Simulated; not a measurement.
# Geometry relaxation of C3H8Si (part 1 of 2)

- system: C3H8Si, SMILES CC(C)[SiH]
- method: HF/3-21G, RHF

The geometry comes from this level: PBE0-D4/def2-TZVP. Figures and captions count atoms from 1; the log counts them from 0 in places.

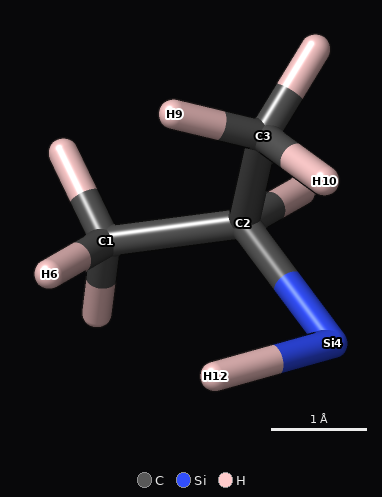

**Figure 1.** The structure as given in the input (stick view, seen at a tilt; atoms are numbered from 1 in the order of the input).

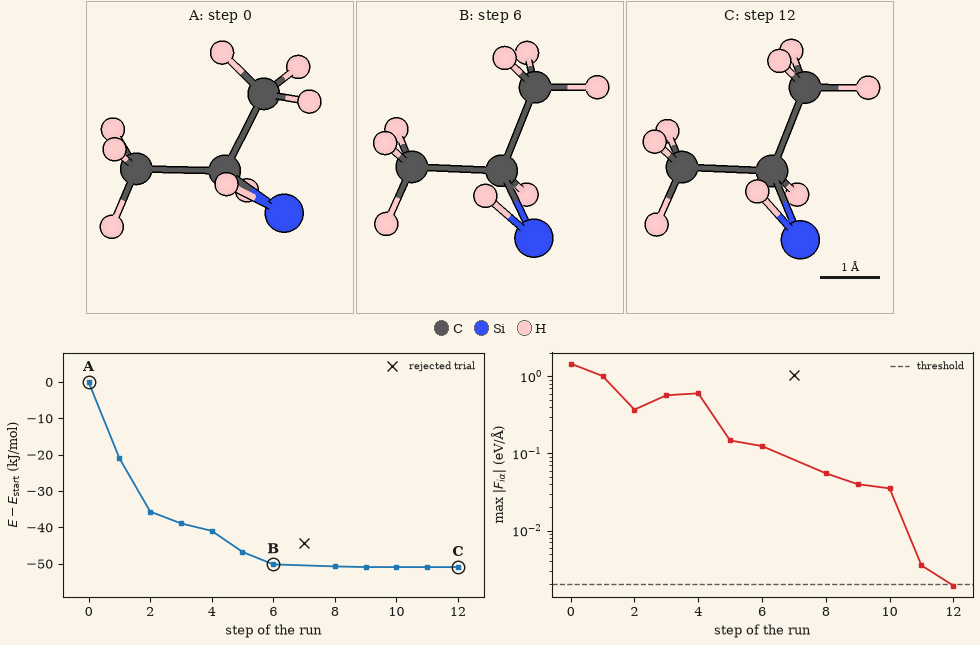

**Figure 2.** Frames of the relaxation (ball-and-stick view, seen at a tilt) above the curves, on which the letters mark them (the first geometry is step 0 here and step 1 in the log).

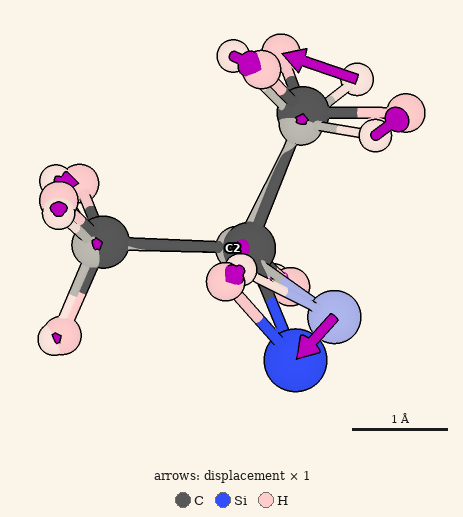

**Figure 3.** Start (faint) and end (solid) with the displacements as pink arrows, at true length (ball-and-stick view, seen at a tilt). The two geometries are laid on each other by the best rigid fit. The largest move after the best rigid fit is that of H11, 0.85 Å. Largest moves by element: H 0.85 Å, Si 0.64 Å, C 0.20 Å. Distances before and after: C3–H10 1.146 → 1.087 Å, C2–Si4 1.900 → 1.954 Å, C1–C2 1.513 → 1.551 Å, C2–C3 1.532 → 1.551 Å. Among the angles that change: C3–C2–Si4 84.0° → 111.0°, C1–C2–Si4 122.7° → 111.0°, H10–C3–H11 101.8° → 107.5°. Over 12 geometry steps the energy falls by 50.9 kJ/mol. The largest force component goes from 1.5 to 0.0019 eV/Å. The line search rejected the trial step at point 7 (counted from 0) and went back. (Atoms are counted from 1 in the order of the input.)

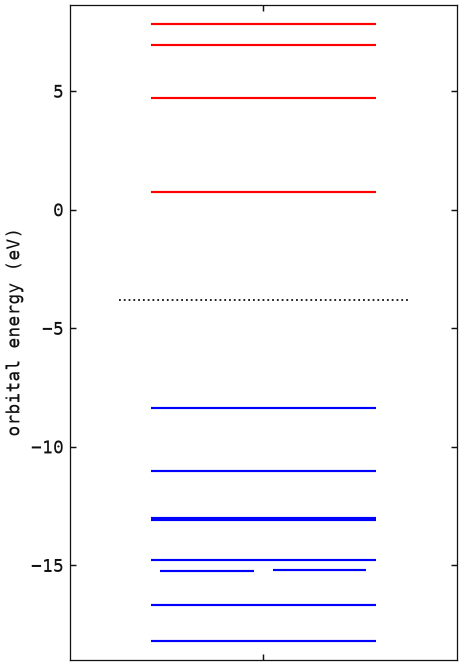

**Figure 4.** Orbital energies near the frontier; the dotted line parts filled from empty levels, and levels within 0.02 eV of each other stand side by side. Highest filled −8.38 eV, lowest empty 0.73 eV, 9.11 eV apart.

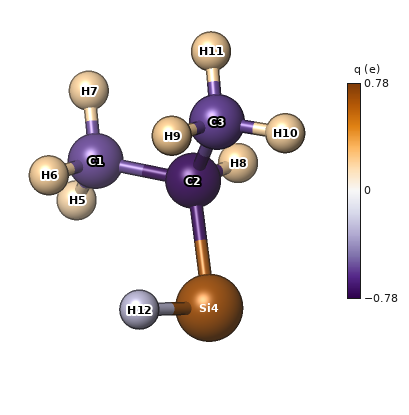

**Figure 5.** Mulliken charges, as the colour of each atom (ball-and-stick view, seen at a tilt; atoms are numbered from 1 in the order of the input; Mulliken charges depend strongly on the basis). By element: C −0.74 to −0.57, Si +0.69 and H −0.25 to +0.23 e.

The input and output of the run follow.

**The input**
```yaml
basis:
  gaussian:
    orbitals: 3-21G.json
crystal:
  periodic: [false, false, false]
  atoms:
    - {symbol: C, position_ang: [-0.253100, 0.907000, -1.062800]}
    - {symbol: C, position_ang: [0.097600, -0.436300, -0.460200]}
    - {symbol: C, position_ang: [0.789900, -0.357500, 0.904100]}
    - {symbol: Si, position_ang: [-1.169000, -1.505700, 0.467600]}
    - {symbol: H, position_ang: [-0.840100, 0.787500, -1.976500]}
    - {symbol: H, position_ang: [-0.850600, 1.498900, -0.364400]}
    - {symbol: H, position_ang: [0.640200, 1.486400, -1.322400]}
    - {symbol: H, position_ang: [0.694200, -1.034400, -1.150400]}
    - {symbol: H, position_ang: [0.750400, 0.645900, 1.325000]}
    - {symbol: H, position_ang: [0.284700, -1.010900, 1.698600]}
    - {symbol: H, position_ang: [1.807500, -0.747500, 0.908500]}
    - {symbol: H, position_ang: [-1.874800, -0.288600, 1.067000]}
hamiltonian:
  xc: hf
relax:
  f_tol: 0.002
output: {orbitals: {seedname: orbitals}}
```

Run as:
```bash
dft run molecule.yaml --threads 1 --pin off --max-ram 3480MiB --events-out events.jsonl --progress --plain --runs-dir runs
```

**Log**
```
The last accepted step is kept in runs//last_step.txt (removed where the run ends without a failure and the disk answers)
Functional definition: HF
  name "HF"
  exchange = exact_x
  correlation = 0
745 factors; integrals over basis functions are off by at most 4.8e-4 eV
mean field evaluation 1: about -11017.5104 eV, gradient 2.2e1 eV
mean field evaluation 2: about -11017.5028 eV, gradient 2.2e1 eV
mean field evaluation 4: about -11018.9539 eV, gradient 2.6e0 eV
mean field evaluation 8: about -11018.9769 eV, gradient 4.3e-2 eV
mean field -11018.97693184 eV, -404.9399333144 hartree, gradient 7.3e-5 eV, S^2 0.000000; 0 other end points of the search recorded, 0 dependent functions left out
the calculation of the forces begins
reference -11018.97693184 eV, -404.9399333144 hartree; 20, 20 occupied and 36, 36 virtual orbitals, 745 factors
relax step   1: F+E_penalty+E_count = -11018.97693184 eV  Δ(F+E_penalty+E_count) = +0.000e0 eV  max|allowed force component| = 1.467e0 eV/Å  Δτ_max = 0.0000 Å  (25 SCF iters, accepted)
these checks for a lower state are left out or cut short: starts, cluster_reference, orbital_swaps, neighbouring_geometries, increment
745 factors; integrals over basis functions are off by at most 4.9e-4 eV
mean field evaluation 16: about -11019.1939 eV, gradient 1.6e-5 eV
mean field -11019.19393223 eV, -404.9479079317 hartree, gradient 1.6e-5 eV, S^2 0.000000; 0 other end points of the search recorded, 0 dependent functions left out
[... from here on the field's lines of each further geometry are left out, up to the last ...]
relax step   2: F+E_penalty+E_count = -11019.19393223 eV  Δ(F+E_penalty+E_count) = -2.170e-1 eV  max|allowed force component| = 1.012e0 eV/Å  Δτ_max = 0.1801 Å  (27 SCF iters, accepted)
relax step   3: F+E_penalty+E_count = -11019.34611582 eV  Δ(F+E_penalty+E_count) = -1.522e-1 eV  max|allowed force component| = 3.709e-1 eV/Å  Δτ_max = 0.1975 Å  (32 SCF iters, accepted)
relax step   4: F+E_penalty+E_count = -11019.37980069 eV  Δ(F+E_penalty+E_count) = -3.368e-2 eV  max|allowed force component| = 5.698e-1 eV/Å  Δτ_max = 0.2000 Å  (32 SCF iters, accepted)
relax step   5: F+E_penalty+E_count = -11019.40111713 eV  Δ(F+E_penalty+E_count) = -2.132e-2 eV  max|allowed force component| = 6.032e-1 eV/Å  Δτ_max = 0.0755 Å  (27 SCF iters, accepted)
relax step   6: F+E_penalty+E_count = -11019.46113977 eV  Δ(F+E_penalty+E_count) = -6.002e-2 eV  max|allowed force component| = 1.476e-1 eV/Å  Δτ_max = 0.2000 Å  (32 SCF iters, accepted)
relax step   7: F+E_penalty+E_count = -11019.49664901 eV  Δ(F+E_penalty+E_count) = -3.551e-2 eV  max|allowed force component| = 1.248e-1 eV/Å  Δτ_max = 0.2000 Å  (32 SCF iters, accepted)
relax step   8: F+E_penalty+E_count = -11019.43663205 eV  Δ(F+E_penalty+E_count) = +6.002e-2 eV  max|allowed force component| = 1.039e0 eV/Å  Δτ_max = 0.2000 Å  (31 SCF iters, rejected (line search))
relax step   9: F+E_penalty+E_count = -11019.50252065 eV  Δ(F+E_penalty+E_count) = -5.872e-3 eV  max|allowed force component| = 5.537e-2 eV/Å  Δτ_max = 0.1000 Å  (28 SCF iters, accepted)
relax step  10: F+E_penalty+E_count = -11019.50431915 eV  Δ(F+E_penalty+E_count) = -1.798e-3 eV  max|allowed force component| = 3.996e-2 eV/Å  Δτ_max = 0.0330 Å  (26 SCF iters, accepted)
relax step  11: F+E_penalty+E_count = -11019.50437555 eV  Δ(F+E_penalty+E_count) = -5.640e-5 eV  max|allowed force component| = 3.527e-2 eV/Å  Δτ_max = 0.0063 Å  (27 SCF iters, accepted)
relax step  12: F+E_penalty+E_count = -11019.50449682 eV  Δ(F+E_penalty+E_count) = -1.213e-4 eV  max|allowed force component| = 3.531e-3 eV/Å  Δτ_max = 0.0041 Å  (27 SCF iters, accepted)
the calculation of the forces begins
reference -11019.50449866 eV, -404.9593210372 hartree; 20, 20 occupied and 36, 36 virtual orbitals, 745 factors
relax step  13: F+E_penalty+E_count = -11019.50449866 eV  Δ(F+E_penalty+E_count) = -1.836e-6 eV  max|allowed force component| = 1.930e-3 eV/Å  Δτ_max = 0.0009 Å  (17 SCF iters, accepted)
745 factors; integrals over basis functions are off by at most 5.7e-4 eV
mean field -11019.50449866 eV, -404.9593210372 hartree, gradient 3.3e-5 eV, S^2 0.000000; 1 other end points of the search recorded, 0 dependent functions left out
the calculation of the forces begins
reference -11019.50449866 eV, -404.9593210372 hartree; 20, 20 occupied and 36, 36 virtual orbitals, 745 factors
Total energy: -11019.50449866 eV, -404.9593210372 hartree
Atom 0 at    -0.178263     0.815251    -1.041366 Å, force     0.000081     0.001610     0.000048 eV/Å
Atom 1 at     0.020342    -0.532610    -0.300750 Å, force    -0.000623    -0.001930     0.000133 eV/Å
Atom 2 at     0.883543    -0.312240     0.968561 Å, force     0.000879     0.001771     0.000273 eV/Å
Atom 3 at    -1.698206    -1.343642     0.152417 Å, force     0.000693     0.000757    -0.000014 eV/Å
Atom 4 at    -0.769501     0.700838    -1.945969 Å, force     0.000109    -0.000124     0.000144 eV/Å
Atom 5 at    -0.673317     1.534827    -0.397922 Å, force     0.000027    -0.000586     0.000115 eV/Å
Atom 6 at     0.784430     1.226734    -1.330707 Å, force     0.000035    -0.000332    -0.000381 eV/Å
Atom 7 at     0.551972    -1.209835    -0.961501 Å, force     0.000607     0.000117    -0.000137 eV/Å
Atom 8 at     0.403076     0.392365     1.639070 Å, force    -0.000211    -0.000685    -0.000404 eV/Å
Atom 9 at     1.056256    -1.238048     1.510785 Å, force    -0.000243     0.000039    -0.000329 eV/Å
Atom 10 at     1.854050     0.090748     0.693690 Å, force    -0.000259    -0.000575     0.000036 eV/Å
Atom 11 at    -2.157481    -0.179588     1.047791 Å, force    -0.001095    -0.000062     0.000516 eV/Å
Dipole moment:     0.214443     0.166632    -0.019878 e Å
```

**Trajectory as extended XYZ (Å, eV, eV/Å), 13 frames, from step=1 to step=13**
```
12
Properties=species:S:1:pos:R:3:forces:R:3 step=1 energy=-11018.97693
C    -0.2531    0.9070   -1.0628   -0.2307   0.7102  -0.2251
C     0.0976   -0.4363   -0.4602    0.4659  -0.5777  -0.8183
C     0.7899   -0.3575    0.9041    1.1061   0.2857   1.2902
Si   -1.1690   -1.5057    0.4676   -1.4665  -0.7139  -0.2962
H    -0.8401    0.7875   -1.9765    0.1599  -0.0039   0.2226
H    -0.8506    1.4989   -0.3644    0.1668  -0.1346  -0.1973
H     0.6402    1.4864   -1.3224   -0.2294  -0.2020   0.0969
H     0.6942   -1.0344   -1.1504   -0.1764   0.2616   0.2219
H     0.7504    0.6459    1.3250    0.1164  -0.3022  -0.1549
H     0.2847   -1.0109    1.6986    0.5335   0.4193  -0.1266
H     1.8075   -0.7475    0.9085   -0.2571   0.2705  -0.0845
H    -1.8748   -0.2886    1.0670   -0.1883  -0.0130   0.0714
12
Properties=species:S:1:pos:R:3:forces:R:3 step=2 energy=-11019.19393
C    -0.2473    0.9033   -1.0467   -0.0897   0.3606  -0.1792
C     0.0864   -0.4539   -0.4420    0.0004  -0.1515  -0.1163
C     0.8365   -0.3437    0.9098    0.3953  -0.1707   1.0118
Si   -1.2655   -1.5113    0.4300   -0.7136  -0.5055  -0.3187
H    -0.8167    0.7895   -1.9654    0.0317   0.0018   0.0455
H    -0.8417    1.5019   -0.3613    0.0524  -0.0622  -0.0376
H     0.6553    1.4630   -1.2899   -0.0619  -0.0610   0.0268
H     0.6745   -1.0425   -1.1350   -0.0911   0.0130   0.0507
H     0.8126    0.6615    1.3087    0.0275   0.0034  -0.1137
H     0.3710   -0.9832    1.7217    0.4059   0.3640  -0.2307
H     1.8578   -0.7040    0.8666   -0.0599   0.1205  -0.1019
H    -2.0461   -0.3358    1.0377    0.1032   0.0878  -0.0369
```

Cost: the run behind this (12 atoms in its input) took 8.7 s (wall time) on one thread of Arm Neoverse V2. The host was shared with other jobs. The program was a development build.
